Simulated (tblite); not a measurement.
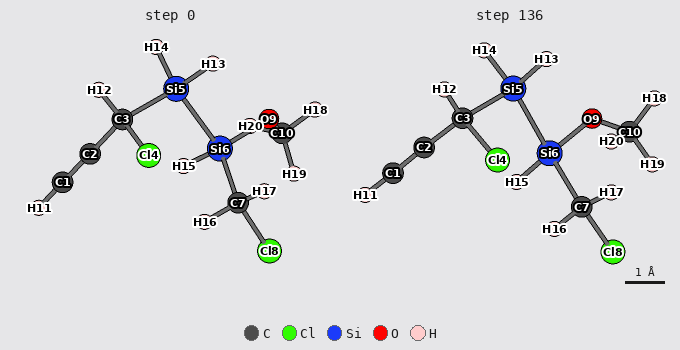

The structure of C5H10Cl2OSi2 before (left) and after (right) a relaxation, at one scale.

The picture is a ball-and-stick view, seen from a free direction.

Level of theory: tblite 0.8.0, GFN2-xTB geometry optimisation, gas phase. 

What changed between the two?

After 136 geometry steps the energy has fallen by 47.5 kJ/mol. The atom that moves furthest after the best rigid fit is H19 (0.80 Å). By element the largest moves are H 0.80 Å, O 0.48 Å, C 0.40 Å, Cl 0.34 Å, Si 0.33 Å. Some distances before and after: Si6–C7 1.839 → 1.927 Å, C3–Si5 1.855 → 1.931 Å, Si6–O9 1.664 → 1.619 Å, C2–C3 1.464 → 1.430 Å. Among the angles between lasting bonds that change: Si6–O9–C10 118.6° → 131.2°, Si5–Si6–H15 107.3° → 118.5°, Si5–Si6–O9 108.5° → 97.6°. Groups turn about Si6–O9 by about 35°. Cost: 3.4 s on 1 thread of Arm Neoverse N1 (shared host).
